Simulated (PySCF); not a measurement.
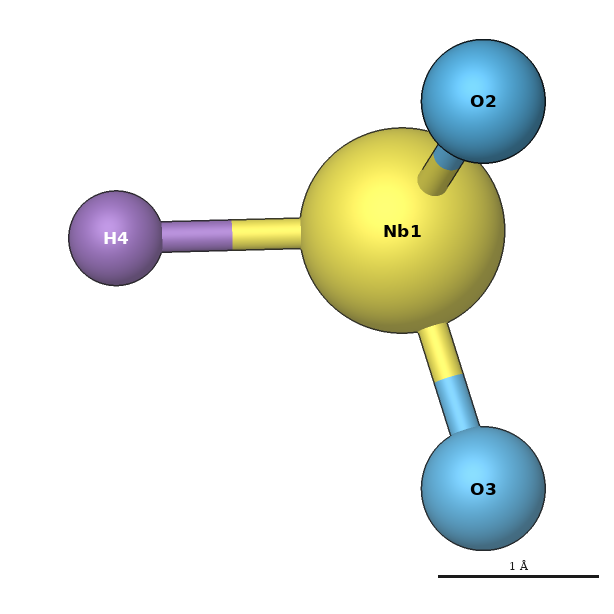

The species is neutral and a spin singlet. The geometry was computed by an optimisation with PBE0/def2-TZVP with core potentials.

Which atoms are bonded, and how long are the bonds?

```tsv
bond	length (Å)
Nb1–O2	1.701
Nb1–O3	1.701
Nb1–H4	1.792
```

The search tried a few shapes and spins; others may lie lower.

Run time: the run behind this (4 atoms in its input) needed 46 s of wall time on 2 threads of Arm Neoverse V1. The host was shared with other jobs, which can slow a run.
